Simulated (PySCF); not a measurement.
## Electronic structure of C6H15OPSi in real space

```
atom    x (Å)    y (Å)    z (Å)
   C  -2.7132  -1.0755  -0.2021
   C  -2.3382   0.3952  -0.2719
   P  -0.5410   0.8007  -0.2378
   O  -0.3100   2.2501  -0.3025
   C   0.1334   0.0323   1.2892
   C   1.5979   0.4332   1.4023
  Si   2.5885  -0.2418  -0.0717
   C   1.7081   0.2793  -1.6723
   C   0.2372  -0.1125  -1.6302
   H  -3.7959  -1.1859  -0.2350
   H  -2.2906  -1.6241  -1.0403
   H  -2.3552  -1.5243   0.7212
   H  -2.7202   0.8561  -1.1884
   H  -2.7705   0.9519   0.5660
   H  -0.4515   0.4235   2.1288
   H   0.0193  -1.0517   1.2613
   H   1.6480   1.5240   1.4000
   H   2.0092   0.0950   2.3555
   H   2.5923  -1.7140   0.0017
   H   3.9536   0.2865  -0.0531
   H   2.1881  -0.1494  -2.5540
   H   1.7635   1.3650  -1.7741
   H  -0.2805   0.1954  -2.5451
   H   0.1157  -1.1891  -1.5065
```

Geometry: GFN2-xTB.

Level of theory: PBE0/pcSseg-1, SCF density, gas phase, non-relativistic in PySCF 2.14.0.

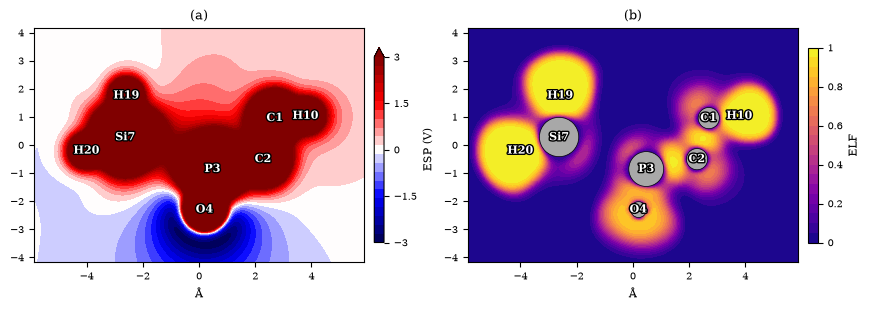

Figure 1. (a) electrostatic potential; (b) ELF on the plane of atoms H19, Si7 and H20. Grey discs cover the atomic cores in the ELF map.

What do the fields say about this system?

- The plane passes through C, P, O, Si and H nuclei.
- P–O (1.47 Å): the ELF peaks at about 0.80 between the atoms; a short, strongly polar bond.
- C–C (1.52 Å): the ELF peaks at about 0.95 between the atoms: a shared electron pair.
- C–P (1.84 Å): the ELF peaks at about 0.95 between the atoms, as expected for localised, covalent bonding.
- C–H (1.09 Å): the ELF climbs to about 1 towards the hydrogen, as it does in any bond to H (an ordinary covalent bond to hydrogen).
- Si–H (1.46 Å): the ELF climbs to about 1 towards the hydrogen.
- The ELF also peaks beside O4, away from the bonds: lone-pair regions.
- In this plane, outside the dense part of the molecule, the potential is most negative (−2.9 V) near O4.

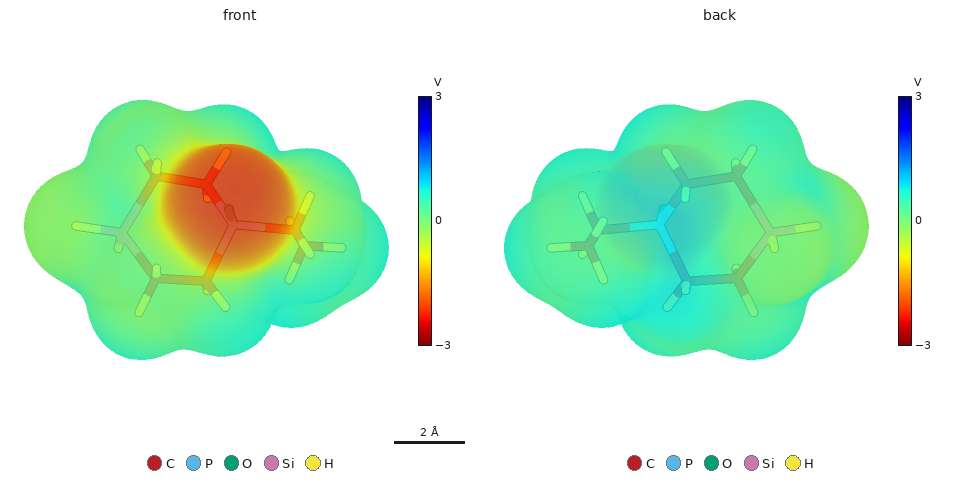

Figure 2. The electrostatic potential painted on the density surface at 0.001 e/bohr³, seen from the front and from behind; the colour scale runs from red (negative) to blue (positive).

Describe the electrostatic potential map.

The most negative region (about −2.2 V) lies over O4, the most positive (about +0.8 V) over H11, H16 and H24. O4 is a likely acceptor of a hydrogen bond.

Cost: the PBE0/pcSseg-1 NMR shielding run behind this (24 atoms in its input) took 80 s of wall time on one thread of Arm Neoverse V1, with a peak memory of 1.1 GiB. The host was shared with other jobs.
